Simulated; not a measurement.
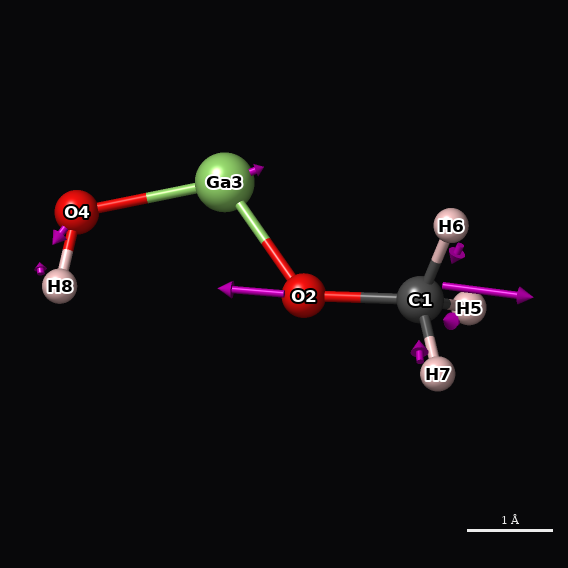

Arrows show the forces on the atoms, 3 Å of arrow for 1 eV/Å; forces under a tenth of the largest aren't drawn. The species is neutral and a spin doublet. Level of theory: ωB97M-V/def2-TZVPP.

Question: On which atom is the force largest, and how large is it?

Answer: On C1: 0.37 eV/Å.

Question: Along which bond is the force strongest?

Answer: C1–O2, now 1.403 Å: the forces push its atoms apart, so a first step downhill lengthens it.

List the force components in the frame of the picture (x right, y up, z towards the viewer), in eV/Å.

```
atom     Fx     Fy     Fz
  C1   0.36  −0.05   0.08
  O2  −0.26   0.02  −0.05
 Ga3   0.06   0.02   0.00
  O4  −0.05  −0.07   0.02
  H5  −0.05   0.01   0.08
  H6  −0.04  −0.08  −0.05
  H7  −0.01   0.09  −0.06
  H8  −0.01   0.05  −0.02
```

Cost: the wB97M-V/def2-TZVPP single point behind this (8 atoms in its input) took 15 s (wall time) on 2 threads of AMD EPYC 7R13. The host was shared, and the program was a development build.
